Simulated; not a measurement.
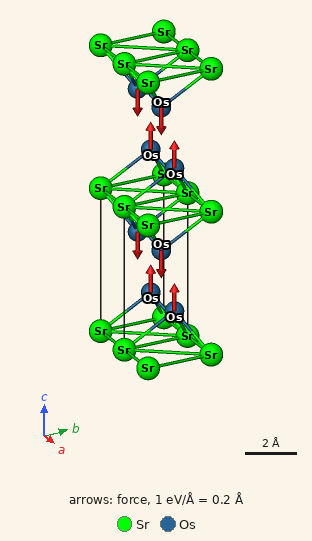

Starting geometry of solid SrOs$_{2}$ (a generated structure, set up in P-3m1) (coarse preliminary run) with the computed forces as red arrows. The picture is a ball-and-stick view of the cell of the calculation, repeated 2 × 1 × 2 with one cell outlined, seen slightly off an axis.

All numbers below come from DFT PBE, scalar-relativistic, plane waves, PAW.

Input
```yaml
crystal:
  lattice:
    - [3.55375712, 0.0, 0.0]
    - [-1.77687856, 3.07764394, 0.0]
    - [0.0, 0.0, 5.793806]
  atoms:
    - { symbol: Sr, position: [0.0, 0.0, 0.0] }
    - { symbol: Os, position: [0.33333333, 0.66666667, 0.25] }
    - { symbol: Os, position: [0.66666667, 0.33333333, 0.75] }
basis:
  ecutwfc: 420
kpoints:
  mp_grid: { grid: [6, 6, 4] }
hamiltonian:
  xc: pbe
scf:
  occupations: { method: gaussian, width: 0.1 }
  lower_state_search: "off"
output:
  forces: true
  stress: true
  eigenvalues: true
relax:
  adjacent_minimum: "off"
  f_tol: 0.04
  max_steps: 70
  cell: { stress_tol: 0.4 }
```

Launched with:
```bash
dft run input.yaml --threads 1 --pin off --max-ram 2048MiB --backend cpu --events-out ev --progress --plain --runs-dir out
```

### Is this structure relaxed? If not, where do the atoms go?

It isn't relaxed: the largest force vector, on Os atoms, is 5.71 eV/Å. The atoms end up moving mostly along the starting forces (cosine between the two patterns 1.00). The largest moves relative to the cell, 1.20 Å, are those of Os2 and Os3. Os3 goes along −c. Sr stays in place. The drawn cell changes as follows: a = b 3.554 → 4.132 Å (+16.3 %), c 5.794 → 5.059 Å (−12.7 %); the volume changes by +18.0 %. Near-neighbour distances that change, for instance: Sr1–Os2 4.805 → 3.528 Å, Os2–Os3 3.550 → 2.390 Å, Sr1–Os2 (another image) 2.512 → 3.427 Å, Sr1–Sr1 3.554 → 4.132 Å. New near contacts form: Os2–Os3 (3.55 → 2.39 Å). Bond angles that change, for instance: Sr1–Os2–Sr1 90.1° → 74.1°. The space group stays P-3m1 (No. 164). The energy falls by 3742 meV per atom in 16 accepted moves (19 points after the start). Largest force component: 5.7 eV/Å at the start, 0.0031 eV/Å at the end. Pressure: 13.12 GPa at the start and 0.13 GPa at the end. The line search rejected the trial step at point 12 of the run, counted from 0. The SCF was repeated twice at an unchanged geometry on a basis and grid sized afresh for the cell, which shifted the energy by 14.3 meV per atom at most.

Run time: the PBE cell relaxation behind this (3 atoms in its input) took 46 s (wall time) on one thread of Arm Neoverse V1, with a peak memory of 0.36 GiB. The host was shared with other jobs. The program was a development build.
